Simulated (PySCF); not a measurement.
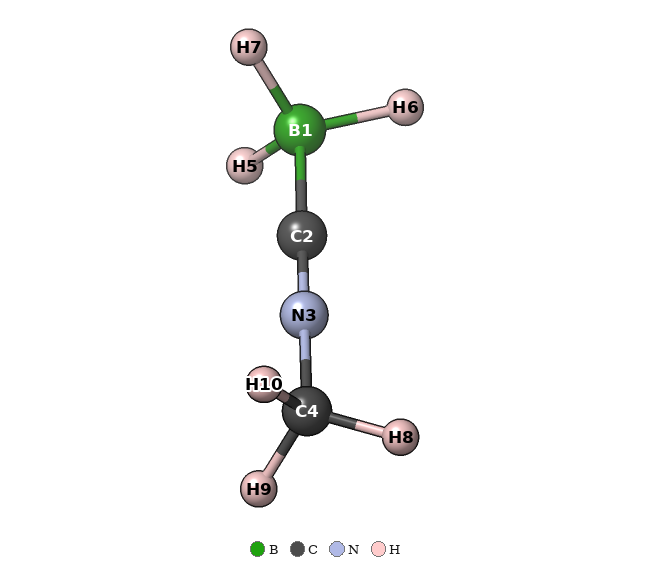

Numbered structure. The computed structure is the end point of a PBE0-D3(BJ)/def2-SVP optimisation. No frequency run is at hand to confirm it as a minimum.

**What is the geometry at C2?**

C2 has 2 neighbours (B1 at 1.54, N3 at 1.16 Å); the arrangement is linear.

**What is the geometry at N3?**

N3 has 2 neighbours (C2 at 1.16, C4 at 1.40 Å); the arrangement is linear.

**What is the geometry at C4?**

C4 has 4 neighbours (N3 at 1.40, H8 at 1.10, H9 at 1.10, H10 at 1.10 Å); the arrangement is tetrahedral.

**How are the neighbours of atom 1 arranged?**

B1 has 4 neighbours (C2 at 1.54, H5 at 1.22, H6 at 1.23, H7 at 1.22 Å); the arrangement is tetrahedral.

Timing: the PBE0-D3(BJ)/def2-SVP geometry optimisation behind this (10 atoms in its input) took 12 s (wall time) on one thread (processor not recorded).
